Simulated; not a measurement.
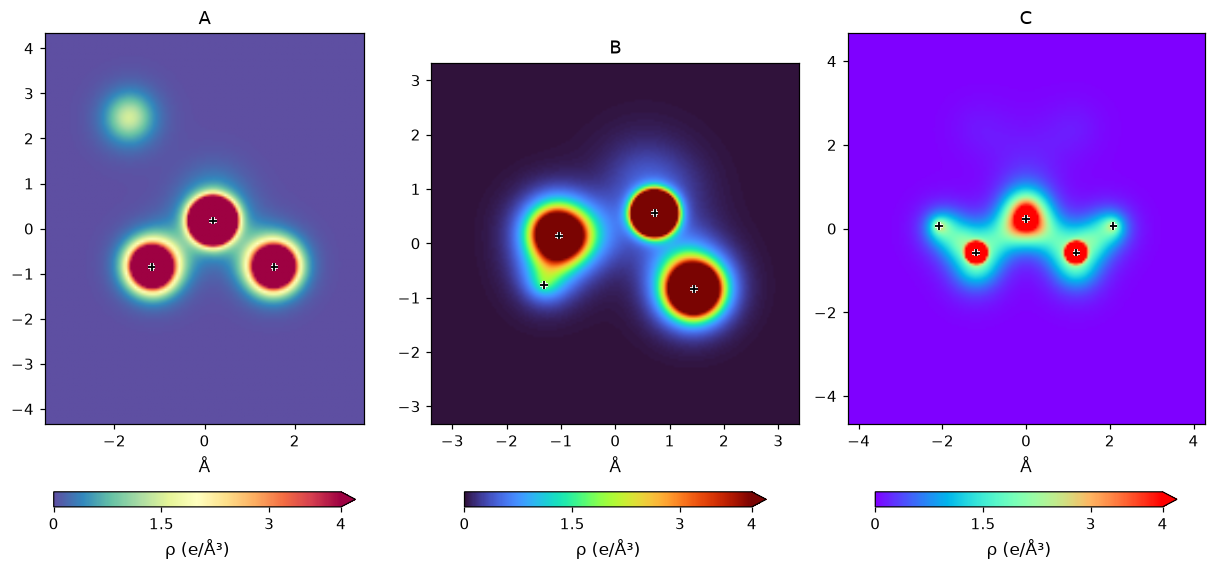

The total electron density of 3 systems, each on a plane through atoms (crosses mark nuclei in the plane).

Method: RKS PBE0-D4/def2-TZVPP.

System 1: C2H9GeN···H2, the plane of atoms N7, C8 and H10. The product side of a reaction path; geometry: PBE0-D4/def2-TZVP; a saddle point, not a minimum.

```csv
atom,x (Å),y (Å),z (Å)
Ge,0.3186,1.8169,-0.2560
H,-2.0418,-1.6547,-1.8243
H,0.8569,1.9643,-1.6870
H,-1.0339,2.5226,-0.0773
H,1.3433,2.4184,0.7391
H,-1.6056,-1.1449,-1.4889
N,0.0278,0.0203,0.0256
C,1.1234,-0.8702,-0.2765
C,-0.6600,-0.3437,1.2417
H,1.5985,-0.5876,-1.2190
H,0.7498,-1.8953,-0.3905
H,1.9012,-0.8896,0.5052
H,-1.5030,0.3281,1.4212
H,-0.0126,-0.3246,2.1344
H,-1.0625,-1.3602,1.1522
```

System 2: F2H2O2Si, the plane of atoms O2, Si1 and F5. A transition-state structure; geometry: PBE0-D4/def2-TZVP.

```xyz
7

Si   -0.4936    0.0500    0.5003
O     0.9827   -0.2388   -0.5101
O    -1.2882   -0.8073   -0.5066
H     0.1560   -0.7155   -1.0387
F    -0.6034    1.6214    0.5891
F    -0.1283   -0.4108    1.9563
H     1.3748    0.5010   -0.9902
```

System 3: F3GeH···HF, the plane of atoms F4, Ge1 and F5. The reactant side of a reaction path; geometry: PBE0-D4/def2-TZVP; a saddle point, not a minimum.

```xyz
7

Ge   -0.6883    0.1983    0.4021
H     0.2876    0.3919    1.5409
F    -0.2648   -1.1189   -0.6310
F    -0.8479    1.5453   -0.6282
F    -2.2626   -0.1779    0.9434
H     1.6025   -0.7354   -0.9970
F     2.1735   -0.1032   -0.6303
```

Q: Match each panel to its system.

A: Panel A is system 3, F3GeH···HF: the plane holds Ge and F. Ge–F (1.70 Å): ρ at the midpoint is about 1.1 e/Å³. Panel B is system 2, F2H2O2Si: the plane holds Si, O, F and H. Si–F (1.58 Å): ρ is about 1.2 e/Å³ halfway. Panel C is system 1, C2H9GeN···H2: the plane holds N, C and H. C–N (1.44 Å): ρ is about 2 e/Å³ halfway.

Timing: 3 timed runs behind this (PBE0-D4/def2-TZVPP; inputs of 7 to 15 atoms) took 1.4 to 2.6 s of wall time each, on 4 to 8 threads of Arm Neoverse V2. Launch command of the longest: `dft run in.yaml --threads 8 --pin off --events-out ev --progress --plain --max-ram 19148MiB`. The hosts were shared with other jobs. The program was a development build.
